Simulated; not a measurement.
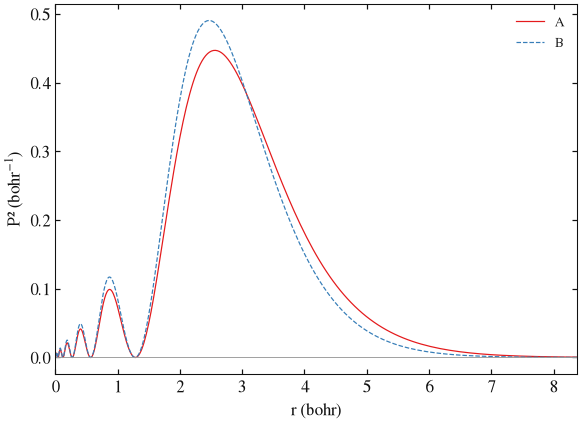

Two charge states of moscovium were computed: Mc²⁺ in [Rn] 5f14 6d10 7s2 7p1 (high spin); Mc⁺ in [Rn] 5f14 6d10 7s2 7p2 (high spin). All numbers are computed, not measured: scalar-relativistic Kohn-Sham, PBE, spin-polarised, spherical densities, point nucleus (the in-house radial solver).

The plot shows P² of the 7p up orbital in both runs (large components where relativistic).

Q: Assign A and B.

Answer: A is Mc⁺ in [Rn] 5f14 6d10 7s2 7p2 (high spin) (⟨r⟩ = 2.99 bohr, eigenvalue −11.2 eV); B is Mc²⁺ in [Rn] 5f14 6d10 7s2 7p1 (high spin) (⟨r⟩ = 2.81 bohr, eigenvalue −18.2 eV). Fewer electrons screen less, so the orbital shrinks.

Time and hardware: of two timed runs behind this, the shorter took 0.41 s of wall time and the longer 0.42 s, on one thread (processor not recorded).
